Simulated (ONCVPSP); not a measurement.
# An ONCV potential for gallium, from input to tests

Task: generate the file, and judge it by its errors in other configurations, its logarithmic derivatives, its ghosts and its cutoff.

The numbers are computed with ONCVPSP 4.0.1.1 (patched build) (LDA (Perdew-Wang 92), scalar-relativistic, spin-unpolarised reference atom).

**1. The atom and the settings**

Typed settings, in words:

```json
{
  "element": "gallium (Ga, Z = 31)",
  "type": "optimised norm-conserving Vanderbilt (ONCV)",
  "frozen core": "[Ar]",
  "valence charge": "13",
  "reference configuration": "3d10 4s2 4p1",
  "partial waves": "4s: rc 2.00 bohr, ncon 4, nbas 7, qcut 3.2 1/bohr, 2 projectors, debl 0.8 Ha; 4p: rc 2.30 bohr, ncon 3, nbas 7, qcut 3.5 1/bohr, 1 projector; 3d: rc 0.95 bohr, ncon 5, nbas 9, qcut 17.2 1/bohr, local; f scattering state at 0.34 Ha: rc 2.15 bohr, ncon 4, nbas 8, qcut 5.2 1/bohr, 2 projectors, debl 1.1 Ha",
  "local potential": "the d channel",
  "core correction": "Teter function, fcfact 3.75, rcfact 1.75"
}
```

The nodes and maxima of the atom's own shells, from an earlier all-electron run, set the scale for the radii.

All-electron outer shells of the reference configuration (LDA (PZ), scalar-relativistic, ld1.x):

| shell | level (eV) | outermost node (bohr) | outermost maximum (bohr) |
| --- | --- | --- | --- |
| 3s | -147.43 | 0.27 | 0.56 |
| 3p | -98.65 | 0.24 | 0.56 |
| 3d | -19.40 | – | 0.53 |
| 4s | -9.17 | 0.81 | 1.87 |
| 4p | -2.74 | 0.87 | 2.53 |

**2. Generation**

Ga.dat

```
# ATOM AND REFERENCE CONFIGURATION
# atsym  z   nc   nv     iexc    psfile
  Ga 31.00    5    3  -001012      upf
#
#   n    l    f
    1    0    2.00
    2    0    2.00
    2    1    6.00
    3    0    2.00
    3    1    6.00
    3    2   10.00
    4    0    2.00
    4    1    1.00
#
# PSEUDOPOTENTIAL AND OPTIMIZATION
# lmax
    3
#
#   l,   rc,      ep,       ncon, nbas, qcut
    0    2.00    0.00    4    7    3.20
    1    2.30    0.00    3    7    3.50
    2    0.95    0.00    5    9   17.20
    3    2.15    0.34    4    8    5.20
#
# LOCAL POTENTIAL
# lloc, lpopt,  rc(5),   dvloc0
    2    5    0.95    0.00
#
# VANDERBILT-KLEINMAN-BYLANDER PROJECTORs
# l, nproj, debl
    0    2    0.80
    1    1    1.80
    2    0    0.80
    3    2    1.10
#
# MODEL CORE CHARGE
# icmod, fcfact, rcfact
    3    3.75    1.75
#
# LOG DERIVATIVE ANALYSIS
# epsh1, epsh2, depsh
   -2.00    5.00    0.02
#
# OUTPUT GRID
# rlmax, drl
    6.00    0.01
#
# TEST CONFIGURATIONS
# ncnf
    4
# nvcnf
#   n    l    f
    3
    3    2   10.00
    4    0    2.00
    4    1    0.00
#
    3
    3    2   10.00
    4    0    1.00
    4    1    0.00
#
    3
    3    2   10.00
    4    0    0.00
    4    1    0.00
#
    3
    3    2   10.00
    4    0    1.00
    4    1    1.00
#
```

Launch:

```console
$ oncvpsp.x < Ga.dat > Ga.out
```

Output in Ga.out (without the consistency checks and plot data):

```text
ONCVPSP  (Optimized Norm-Conservinng Vanderbilt PSeudopotential)
scalar-relativistic version 4.0.1.1, modified

#   n    l    f        energy (Ha)
    1    0    2.00    -3.7523553E+02
    2    0    2.00    -4.6306341E+01
    2    1    6.00    -4.0358404E+01
    3    0    2.00    -5.4181433E+00
    3    1    6.00    -3.6256613E+00
    3    2   10.00    -7.1319787E-01
    4    0    2.00    -3.3700069E-01
    4    1    1.00    -1.0043957E-01

Reference configufation results
  iterations    30
  all-electron total energy (Ha)   -1.94112195D+03

Begin loop to  construct optimized pseudo wave functions
and semi-local pseudopoentials for all angular momenta

   Wellstate for l =  0  n =  5
     eigenvalue =   0.4630
     asymptotic potential =   0.9630
     half-point radius =  4.5428

Calculating optimized projector #   1

 for l=   0

    Fraction of norm inside rc  0.410404
    Optimizing pswf for qcut=   3.20 a_B^-1,  ecut=   5.11 Ha
    Residual kinetic energy error=  4.09D-03 Ha

    Energy error per electron        Cutoff
         Ha          eV             Ha
         0.01000     0.27211        4.02
         0.00100     0.02721       12.48
         0.00010     0.00272       27.98
         0.00001     0.00027       33.39

Calculating optimized projector #   2

 for l=   0

    Fraction of norm inside rc  0.183927
    Optimizing pswf for qcut=   3.20 a_B^-1,  ecut=   5.11 Ha
    Residual kinetic energy error=  5.23D-03 Ha

    Energy error per electron        Cutoff
         Ha          eV             Ha
         0.01000     0.27211        4.43
         0.00100     0.02721        9.91
         0.00010     0.00272       23.95
         0.00001     0.00027       41.06

Calculating optimized projector #   1

 for l=   1

    Fraction of norm inside rc  0.254730
    Optimizing pswf for qcut=   3.49 a_B^-1,  ecut=   6.11 Ha
    Residual kinetic energy error=  7.00D-05 Ha

    Energy error per electron        Cutoff
         Ha          eV             Ha
         0.01000     0.27211        1.37
         0.00100     0.02721        2.32
         0.00010     0.00272        5.57
         0.00001     0.00027       27.52

Calculating optimized projector #   1

 for l=   2

    Fraction of norm inside rc  0.710645
    Optimizing pswf for qcut=  17.19 a_B^-1,  ecut= 147.75 Ha
    Residual kinetic energy error=  1.11D-05 Ha

    Energy error per electron        Cutoff
         Ha          eV             Ha
         0.01000     0.27211      103.19
         0.00100     0.02721      121.52
         0.00010     0.00272      135.02
         0.00001     0.00027      150.86

   Wellstate for l =  3  n =  4
     eigenvalue =   0.3400
     asymptotic potential =   0.8400
     half-point radius =  8.2834

   Wellstate for l =  3  n =  5
     eigenvalue =   1.4400
     asymptotic potential =   1.9400
     half-point radius =  4.9238

Calculating optimized projector #   1

 for l=   3

    Fraction of norm inside rc  0.005695
    Optimizing pswf for qcut=   5.21 a_B^-1,  ecut=  13.57 Ha
    Residual kinetic energy error=  7.76D-07 Ha

    Energy error per electron        Cutoff
         Ha          eV             Ha
         0.01000     0.27211        1.00
         0.00100     0.02721        2.39
         0.00010     0.00272        5.79
         0.00001     0.00027        9.78

Calculating optimized projector #   2

 for l=   3

    Fraction of norm inside rc  0.160214
    Optimizing pswf for qcut=   5.21 a_B^-1,  ecut=  13.57 Ha
    Residual kinetic energy error=  1.76D-04 Ha

    Energy error per electron        Cutoff
         Ha          eV             Ha
         0.01000     0.27211        6.44
         0.00100     0.02721       10.77
         0.00010     0.00272       14.44
         0.00001     0.00027       27.04

Construct Vanderbilt / Kleinmman-Bylander projectors

B matrix Hermiticity error, ll=   0
   1   2    3.9250E-05

  Orthonormal projector coefficients  1.6305E+01  1.1879E+00

B matrix Hermiticity error, ll=   3
   1   2    2.7000E-06

  Orthonormal projector coefficients -8.1805E+00 -2.2604E+00

Model core correction analysis
  based on d2Exc/dn_idn_j

d2excae - all-electron derivatives

   -2.973360D-02   -6.328426D-03   -2.738461D-03
   -6.327771D-03   -2.962254D-02   -2.285251D-02
   -2.738262D-03   -2.284882D-02   -2.722911D-02

d2excps - pseudofunction derivatives with no core correction

   -4.998404D-02   -7.379666D-03   -3.004502D-03
   -7.379032D-03   -3.030691D-02   -2.312483D-02
   -3.004332D-03   -2.312125D-02   -2.730993D-02

rms 2nd derivative error    6.774589E-03

rmatch, rhocmatch    0.7841   15.3774

Teter function model core charge with specified parameters

d2excps - pseudofunction derivatives with core correction

   -3.230861D-02   -5.401624D-03   -2.336990D-03
   -5.401014D-03   -2.859124D-02   -2.246926D-02
   -2.336786D-03   -2.246552D-02   -2.705469D-02

rms 2nd derivative error    1.057182E-03

Pseudoatom total energy  -77.969726

Diagnostic tests using Vanderbilt-Kleinman-Bylander pseudopotentials
  1 or more projectors used as specified by nproj input data

   l    rcore       rmatch      e in        delta e   norm test  slope test

   0   2.0056193   2.0665143  -0.3370007  -0.0000015   1.0000279   1.0000425
   0   2.0056193   2.0665143   0.4629993   0.0000005   1.0001142   1.0001142

   1   2.3014527   2.3713298  -0.1004396   0.0000126   1.0000436   0.9990876

   2   0.9552101   0.9842123  -0.7131979  -0.0000100   0.9999983   1.0000199

   3   2.1548859   2.2203129   0.3400000   0.0000083   1.0000268   1.0000268
   3   2.1548859   2.2203129   1.4400000   0.0000177   1.0001038   1.0001038

 Testing for bound ghosts
   n   l    E NL Schr. Eq   E Basis Diag.   E Cutoff

       0                      -17.136726     46.46  WARNING - GHOST(-)
   1   0       -0.337002       -0.333522     46.46

       1                       -8.529406     28.83  WARNING - GHOST(-)
   2   1       -0.100427       -0.088790     28.83

 Testing for highly-localized positive-energy ghosts
       l    <radius>/rc     E Basis Diag.   E Cutoff

       0        0.823606        4.814874     46.46  WARNING - GHOST(+)

       3        0.500085        2.623493     82.70  WARNING - GHOST(+)

Test configuration 0

   n   l     f        eae           eps        diff
   1   0  2.0000 -375.23552841
   2   0  2.0000  -46.30634082
   2   1  6.0000  -40.35840439
   3   0  2.0000   -5.41814329
   3   1  6.0000   -3.62566127
   3   2 10.0000   -0.71319787   -0.71320787   -1.00D-05
   4   0  2.0000   -0.33700069   -0.33700214   -1.45D-06
   4   1  1.0000   -0.10043957   -0.10042694    1.26D-05

    Total energies and differences
      AE_ref= -1.94112195D+03  AE_tst= -1.94112195D+03  dif=  0.00D+00
      PS_ref= -7.79697260D+01  PS_tst= -7.79697260D+01  dif=  1.42D-14
      PSP excitation error= -1.42D-14

Test configuration 1

   n   l     f        eae           eps        diff
   1   0  2.0000 -375.54539847
   2   0  2.0000  -46.61323029
   2   1  6.0000  -40.66569455
   3   0  2.0000   -5.72570955
   3   1  6.0000   -3.93332765
   3   2 10.0000   -1.02004809   -1.01889933    1.15D-03
   4   0  2.0000   -0.61200832   -0.61233063   -3.22D-04

    Total energies and differences
      AE_ref= -1.94112195D+03  AE_tst= -1.94090577D+03  dif=  2.16D-01
      PS_ref= -7.79697260D+01  PS_tst= -7.77534626D+01  dif=  2.16D-01
      PSP excitation error= -8.28D-05

Test configuration 2

   n   l     f        eae           eps        diff
   1   0  2.0000 -375.99646883
   2   0  2.0000  -47.05440791
   2   1  6.0000  -41.10772807
   3   0  2.0000   -6.17060971
   3   1  6.0000   -4.37812580
   3   2 10.0000   -1.46049178   -1.45866428    1.83D-03
   4   0  1.0000   -0.97284790   -0.97507457   -2.23D-03

    Total energies and differences
      AE_ref= -1.94112195D+03  AE_tst= -1.94011573D+03  dif=  1.01D+00
      PS_ref= -7.79697260D+01  PS_tst= -7.69622270D+01  dif=  1.01D+00
      PSP excitation error= -1.28D-03

Test configuration 3

psatom: WARNING lschvkbb convergence error n,l,iter=   2   1   4
ea(ii),et,emin,emax -1.088904E-01 -1.197794E-01 -1.197794E-01 -1.197794E-01
run_config: WARNING for fully non-local PS atom, stg. 1
 WARNING no output for configuration 4

Test configuration 4

   n   l     f        eae           eps        diff
   1   0  2.0000 -375.61421304
   2   0  2.0000  -46.67899875
   2   1  6.0000  -40.73149765
   3   0  2.0000   -5.79419295
   3   1  6.0000   -4.00167847
   3   2 10.0000   -1.08638585   -1.08513475    1.25D-03
   4   0  1.0000   -0.65223703   -0.65266752   -4.30D-04
   4   1  1.0000   -0.37462741   -0.37492896   -3.02D-04

    Total energies and differences
      AE_ref= -1.94112195D+03  AE_tst= -1.94063195D+03  dif=  4.90D-01
      PS_ref= -7.79697260D+01  PS_tst= -7.74795204D+01  dif=  4.90D-01
      PSP excitation error= -2.13D-04
```

Wall time 4.6 s (1 thread of Neoverse-N1, shared host).

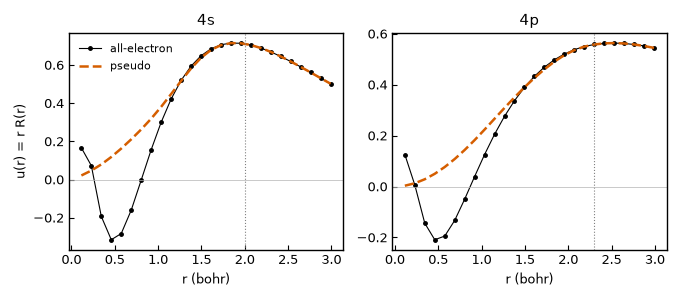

Bound waves of the atom and their pseudo partners (4s, 4p), with the matching radii dotted. The curves join 26 sampled radii, too few to resolve the innermost nodes.

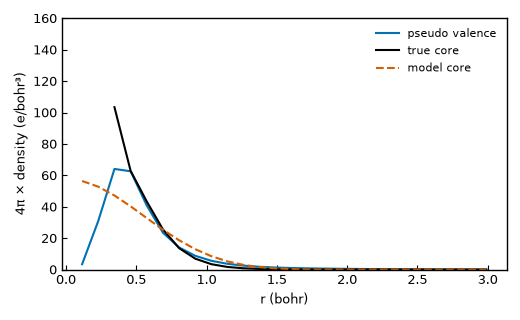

Valence density, true core and model core. The true core is left out near the nucleus, where the program caps it.

**3. Transferability, from the output's test configurations**

1 test gave no usable energy difference (3d10 4s0 4p0).

Energies count from the reference configuration 3d10 4s2 4p1; the error is all-electron less pseudo.

```tsv
valence configuration	charge	ΔE all-electron (eV)	error AE − PS (meV)
3d10 4s2 4p0	+1	5.883	-2.3
3d10 4s1 4p0	+2	27.381	-35
3d10 4s1 4p1	+1	13.333	-5.8
```

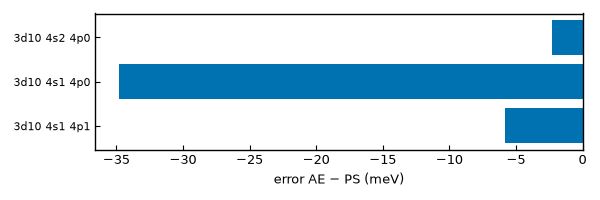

Error of the potential in each test configuration.

**4. Scattering by logarithmic derivatives**

Taken from the files of the generation run. The phase is arctan(r·R′/R) of the radial function R, unwrapped, with energies in Ha. A pole is an energy at which the radial function vanishes at the test radius. The pseudo phase is shifted by a multiple of π to meet the all-electron one at the reference energy. Levels narrower than the energy grid can be missing from the poles. The last column is the largest difference on the grid between −0.5 and +0.5 Ha.

| channel | radius (bohr) | reference (Ha) | poles AE | poles PS | window around the reference with phases within 0.05 rad (Ha) | largest difference near zero (rad) |
| --- | --- | --- | --- | --- | --- | --- |
| s | 2.03 | -0.34 | 1.23 | 1.23, 4.82 | below 3.0 | 0.000 |
| p | 2.33 | -0.10 | 1.17 | 1.07, 4.28 | below 1.5 | 0.005 |
| d | 0.97 | -0.71 | 1.31 | 1.42 | below 3.6 | 0.005 |
| f | 2.18 | 0.34 | 3.29 | 2.61, 3.48 | below 2.6 | 0.000 |

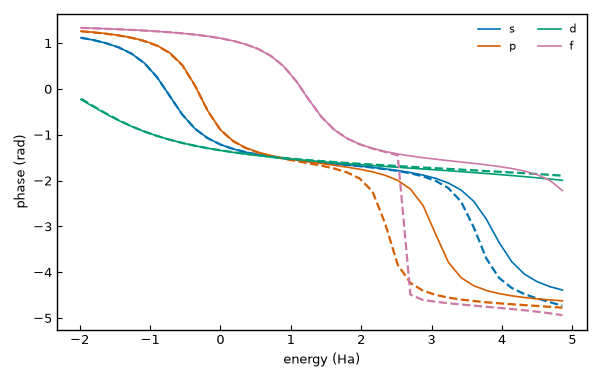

All-electron (solid) and pseudo (dashed) phases against energy.

**5. Convergence and ghost test**

From the same output: the cutoffs (Ha) at which the residual kinetic energy of the hardest occupied pseudo-wave falls to 1 and 0.1 mHa per electron are 122 Ha and 135 Ha.

The program's own ghost test: GHOST(-) flagged for s at -466.3 eV, p at -232.1 eV; GHOST(+) flagged for s at 131.0 eV, f at 71.4 eV.

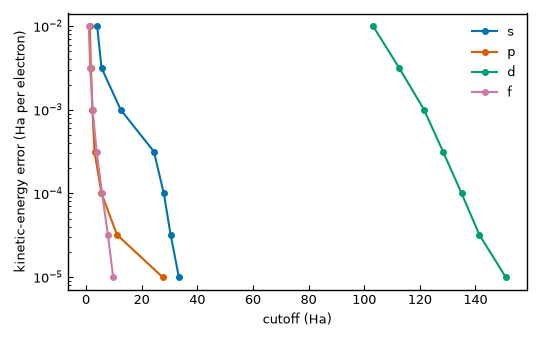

Convergence profile of the first projector's wave in each channel.

**6. Outcome**

```
                                                quantity                                        value
  cutoffs for 1 and 0.1 mHa per electron, occupied waves                            122 Ha and 135 Ha
                                            bound ghosts             s at -466.31 eV, p at -232.10 eV
                                          GHOST(+) flags                      s at 131 eV, f at 71 eV
                            largest test error (AE − PS)  -35 meV, for 3d10 4s1 4p0 (1 test unsolved)
largest phase difference near zero energy, channels read                                    0.005 rad
 rms error of d²Exc/dn², without and with the model core                            6.77 and 1.06 mHa
```

What this shows: It has a bound ghost (s, p), a state that the atom doesn't have, and that rules the file out. The worst unpolarised test, 3d10 4s1 4p0, is off by 35 meV on 27.4 eV; by total energies transferability rates as fair where solved. Of the tests 1 gave no usable energy difference, which is a warning in itself. The potential is very hard: the looser tolerance needs 122 Ha. At the looser tolerance the 3d wave is the slowest; 4s needs 12 Ha. Near zero energy the phases of the channels with partial waves agree within 0.005 rad. The program also flags highly localised states, GHOST(+) (s, f).
